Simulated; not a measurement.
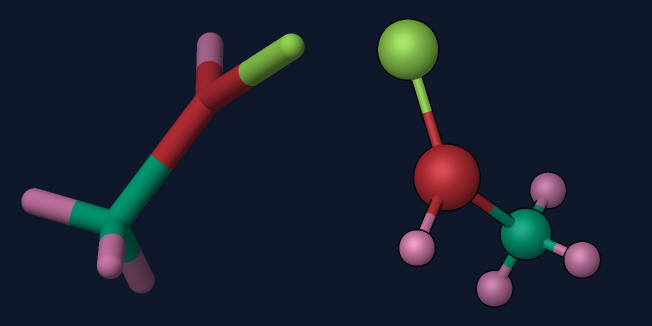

Both panels show the same species. Colours: carbon teal, aluminium red, sulfur green, hydrogen pink.

State: charge −1, singlet. Computed geometry: PBE0-D4/def2-TZVPD optimisation. No frequency run is at hand to confirm it as a minimum.

Which formula does it have?

Answer. CH4AlS(-), 7 atoms: 1 carbon, 4 hydrogen, 1 aluminium and 1 sulfur.

Give the symmetry (Schoenflies symbol).

Answer. Cs.

How many atoms are distinct by symmetry?

Answer. 6: 1 C, 1 Al, 1 S, 2 H, 1 H, 1 H.

Give a SMILES string for it.

Answer. [CH3][AlH][S-]

Time and hardware: the PBE0-D4/def2-TZVPD relaxation behind this (7 atoms in its input) needed 33 s of wall time on 2 threads of Intel Xeon Platinum 8259CL. The host was shared, and the program was a development build.
